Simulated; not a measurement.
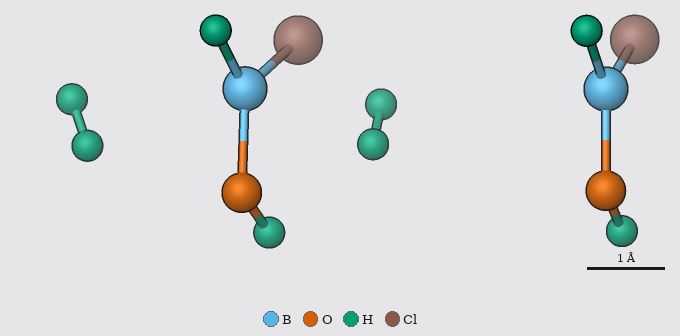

Two geometries of BH₄OCl, drawn at one scale. One is the start of a relaxation, the other its converged end. The picture is a ball-and-stick view, seen face on.

Level of theory: RKS r2SCAN/def2-SVP. Set-up: no spin polarisation; force threshold 0.03 eV/Å; at most 50 steps.

**Which geometry has the lower energy?**

The right one is the relaxed one. The run was meant to prepare an end point of a later path (reaction) calculation, from a guessed geometry; whether the relaxed structure still is that end point isn't judged here. After 15 accepted moves (17 points after the start) the energy has fallen by 0.212 eV. Largest force component: 1.4 eV/Å at the start, 0.02 eV/Å at the end. The line search rejected the trial steps at points 8, 11 of the run, counted from 0. The forces were under the threshold at step 7 (counted from 0), but the run went on from there. The atom that moves furthest after the best rigid fit is an H atom (0.72 Å). By element the largest moves are H 0.72 Å, O 0.33 Å, B 0.30 Å, Cl 0.05 Å. Some distances before and after: H–H 0.716 → 0.759 Å, B–O 1.373 → 1.341 Å.

Limits of the set-up: the start holds two separate molecules, 2.2 Å apart at their closest, whose relative position is a soft coordinate and is computed without a dispersion correction.

The r2SCAN/def2-SVP relaxation behind this (7 atoms in its input) needed 52 s (wall time) on one thread of Arm Neoverse V1, with a peak memory of 0.13 GiB. Command: `dft run input.yaml --threads 1 --pin off --max-ram 2048MiB --backend cpu --events-out ev --progress --plain --runs-dir out`. The host was shared, and the program was a development build.
